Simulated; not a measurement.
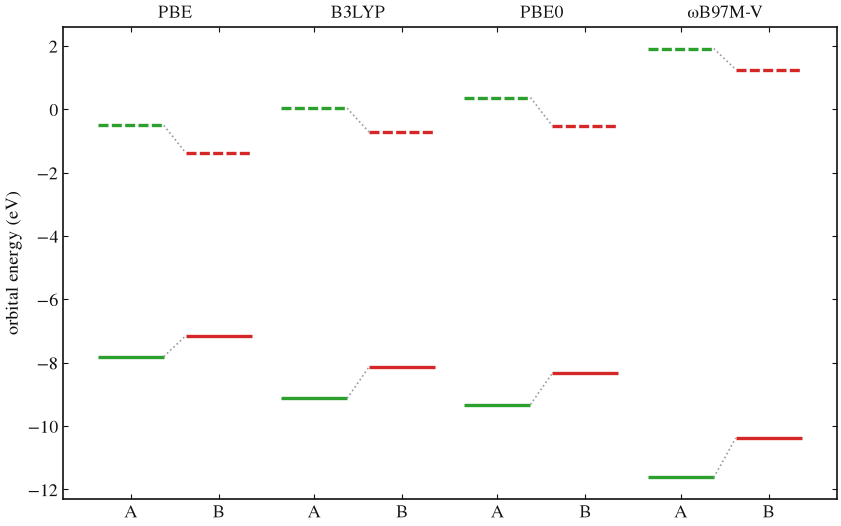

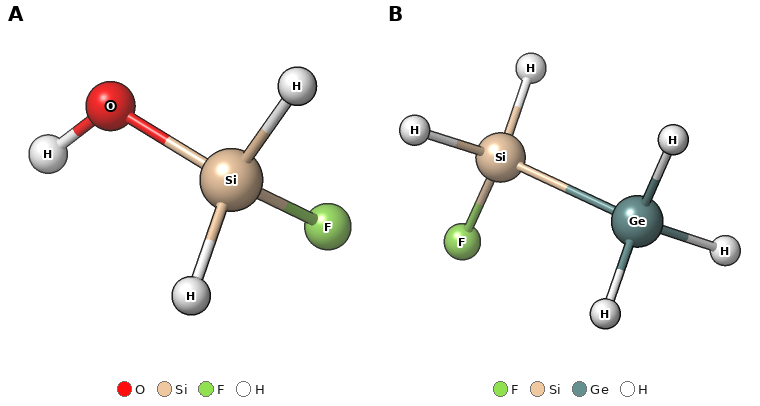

One change: A, SiH₃OF (SMILES O[SiH2]F), becomes B, GeSiH₅F (SMILES F[SiH2][GeH3]). OH on Si is replaced by GeH₃. HOMO (solid) and LUMO (dashed) computed in def2-TZVPP at PBE0-D4/def2-TZVP geometries, both minima by their frequencies, gas phase. Empty levels above zero depend strongly on the basis.

### What does the change do to HOMO and LUMO?

PBE: the HOMO rises by 0.66 eV, the LUMO falls by 0.87 eV, and the separation goes from 7.30 to 5.77 eV. B3LYP: the HOMO rises by 1.00 eV, the LUMO falls by 0.76 eV, and the separation goes from 9.16 to 7.41 eV. PBE0: the HOMO rises by 1.00 eV, the LUMO falls by 0.90 eV, and the separation goes from 9.69 to 7.80 eV. ωB97M-V: the HOMO rises by 1.25 eV, the LUMO falls by 0.66 eV, and the separation goes from 13.54 to 11.63 eV.

### Do the functionals agree on the effect?

They agree on the direction for both levels; the HOMO shift lies between 0.66 and 1.25 eV and the LUMO shift between −0.90 and −0.66 eV, while the separations themselves differ by up to 6.2 eV between functionals.
